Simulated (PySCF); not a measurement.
**Atomic calculation for F²⁺**

- system: F²⁺, configuration 1s2 2s2 2p2 3s1, multiplicity 2.
- method: unrestricted BP86, dyall-av3z, spin-free X2C-1e, Gaussian nucleus (PySCF)

## The input
```python
from pyscf import gto, scf, dft, mp, cc
import basis_set_exchange as bse
mol = gto.M(atom="F 0 0 0", charge=2, spin=1, symmetry="D2h",
            basis=gto.basis.parse(bse.get_basis("dyall-av3z", elements=["F"], fmt="nwchem")),
            nucmod="G")
mf = dft.UKS(mol, xc="B88,P86").sfx2c1e()
mf.irrep_nelec = {'Ag': (2, 3), 'B1u': (1, 0), 'B2u': (1, 0)}
mf.kernel()
```

The script is an equivalent of what the driver set up; the driver started from orbitals of its own, so the log can be shorter than this script's would be, and it computed the properties (radii, ⟨L²⟩, response) afterwards. It held the occupations shell by shell, which the script's counts by irreducible representation don't always enforce.

## The program's output (extracts)
```
damping factor = 0
level_shift factor = 0
DIIS = <class 'pyscf.scf.diis.CDIIS'>
diis_start_cycle = 1
diis_space = 10
diis_damp = 0
SCF conv_tol = 1e-09
SCF conv_tol_grad = None
number electrons alpha = 4  beta = 3
XC functionals = B88,P86
    A. D. Becke.,  Phys. Rev. A 38, 3098 (1988)
    J. P. Perdew.,  Phys. Rev. B 33, 8822 (1986)
cycle= 1 E= -96.4356999680057  delta_E= -0.00606  |g|= 0.0102  |ddm|= 0.222
cycle= 2 E= -96.4357315592403  delta_E= -3.16e-05  |g|= 0.000981  |ddm|= 0.0282
cycle= 3 E= -96.4357323776643  delta_E= -8.18e-07  |g|= 0.000156  |ddm|= 0.00383
cycle= 4 E= -96.4357324026178  delta_E= -2.5e-08  |g|= 3.92e-05  |ddm|= 0.000353
cycle= 5 E= -96.4357324044016  delta_E= -1.78e-09  |g|= 4.79e-06  |ddm|= 0.000104
cycle= 6 E= -96.4357324044498  delta_E= -4.82e-11  |g|= 1.19e-07  |ddm|= 2.15e-05
converged SCF energy = -96.4357324044498  <S^2> = 1.7507727  2S+1 = 2.8289735
```

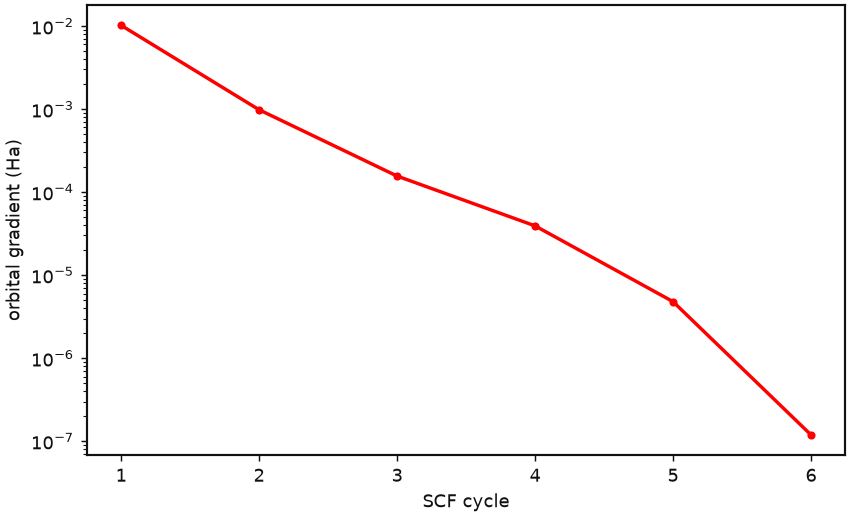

Convergence: orbital gradient against the SCF cycle. The residual falls at every step. It goes from 0.010 to 1.2×10⁻⁷ in 6 steps.

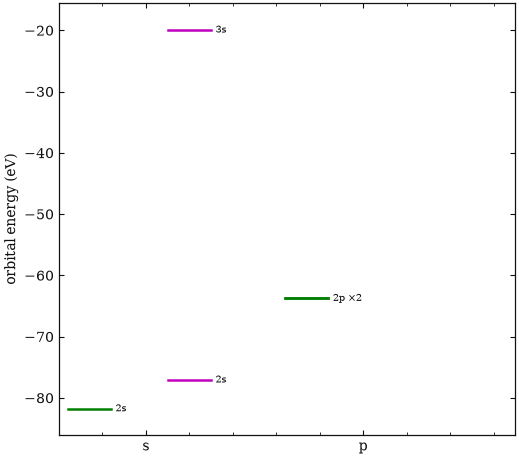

Orbital energies of the mean field, from the top down to −81.7 eV, by angular momentum, α spin at the left of each column and β at the right; ×n counts the orbitals under one label. Empty levels that the record names by l alone aren't drawn. The highest filled orbital is 3s β at −19.9 eV, the lowest empty one p α at −62.6 eV.

## Summary

```tsv
quantity	value
outcome	converged
total energy	−96.435732 hartree
⟨S²⟩	1.751
⟨L²⟩	2.01
SCF iterations	6
hardware	1 CPU thread, shared host
CPU time	1.2 s (integrals apart)
```

## Remarks

The driver held the occupations shell by shell, and empty p levels lie below the filled 3s. This is not the ground configuration of the species. ⟨S²⟩ is 1.75 where a pure state of this multiplicity has 0.75, so the determinant is spin-contaminated.
